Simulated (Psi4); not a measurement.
## Run report: SiHF₂, property calculation

- system: SiHF₂, multiplicity 2
- method: wB97X-D3/pcSseg-2, RKS, sfX2C (Psi4 1.11)

The geometry comes from this level: GFN2-xTB.

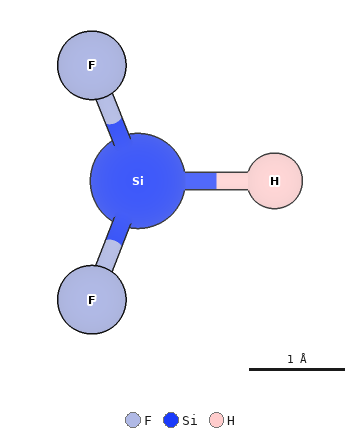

*The structure (ball-and-stick view, seen at a tilt).*

### What the run reported

| quantity | value |
| --- | --- |
| outcome | refused by the program |
| hardware | 1 thread of Intel Xeon @ 2.90GHz (Ice Lake), 16 GiB of memory available, shared host |

### Diagnosis

Some settings of this run were drawn to be unusual or wrong (reference set to RKS (from UKS)). The program refused the input: “Fatal Error: RHF: RHF reference is only for singlets.”

### Input file (calc.py)
```python
import psi4

psi4.set_memory('1600 MB')
psi4.set_num_threads(1)
psi4.set_output_file('output.dat', False)

m = psi4.geometry("""
0 2
F      2.31859947     1.23395336    -0.77531683
Si    -0.05302572    -0.64796819    -0.56897764
F     -2.33229998     1.35349744    -0.47768497
H      0.06672623    -1.93948261     1.82197944
units bohr
""")

psi4.set_options({
    'basis': 'pcSseg-2',
    'reference': 'rks',
    'scf_type': 'df',
    'relativistic': 'x2c',
})

e, wfn = psi4.energy('wb97x-d3', return_wfn=True)
psi4.oeprop(wfn, 'ESP_AT_NUCLEI', 'QUADRUPOLE', 'MULTIPOLE(3)')
print(f'wb97x-d3 energy: {e:.10f} Eh')
```

Launch command:
```bash
python calc.py
```

### What the program printed
```
Psi4 1.11 release

Relativistic analytic gradients are not implemented yet, re-routing to finite differences.

   => Loading Basis Set <=

    Name: PCSSEG-2
    Role: ORBITAL
    Keyword: BASIS

   => WB97X-D3: Empirical Dispersion <=

        s6 =       1.000000
        s8 =       1.000000
       sr6 =       1.281000
    alpha6 =      14.000000
       sr8 =       1.094000

         ---------------------------------------------------------
                                   SCF
                              RKS Reference
                        1 Threads,   1525 MiB Core
         ---------------------------------------------------------

  ==> Geometry <==

    Molecular point group: c1
    Full point group: C1

    Geometry (in Bohr), charge = 0, multiplicity = 2:

       Center              X                  Y                   Z               Mass
    ------------   -----------------  -----------------  -----------------  -----------------
         F            2.343629286762     0.799884389306    -0.209682889875    18.998403162730
         SI          -0.027995903238    -1.082037160694    -0.003343699875    27.976926534650
         F           -2.307270163238     0.919428469306     0.087948970125    18.998403162730
         H            0.091756046762    -2.373551580694     2.387613380125     1.007825032230

  Running in c1 symmetry.

  Rotational constants: A =      0.83100  B =      0.28473  C =      0.21977 [cm^-1]
  Rotational constants: A =  24912.67584  B =   8536.13388  C =   6588.44189 [MHz]
  Nuclear repulsion =  109.410123187225224

  Charge       = 0
  Multiplicity = 2
  Electrons    = 33
  Nalpha       = 17
  Nbeta        = 16

  ==> Algorithm <==

  SCF Algorithm Type is DF.
  DIIS enabled.
  MOM disabled.
  Fractional occupation disabled.
  Guess Type is SAD.
  Energy threshold   = 1.00e-06
  Density threshold  = 1.00e-06
  Integral threshold = 1.00e-12

  ==> Primary Basis <==

  Basis Set: PCSSEG-2
    Blend: PCSSEG-2
    Number of shells: 45
    Number of basis functions: 129
    Number of Cartesian functions: 145
    Spherical Harmonics?: true
    Max angular momentum: 3
```

### Standard output
```
Traceback (most recent call last):
  [frames left out]
RuntimeError:
Fatal Error: RHF: RHF reference is only for singlets.
```

Time and hardware: the Psi4 run behind this (4 atoms in its input) lasted 0.88 s of wall time on one thread of Intel Xeon Platinum 8375C (Ice Lake). The machine was shared with other jobs.
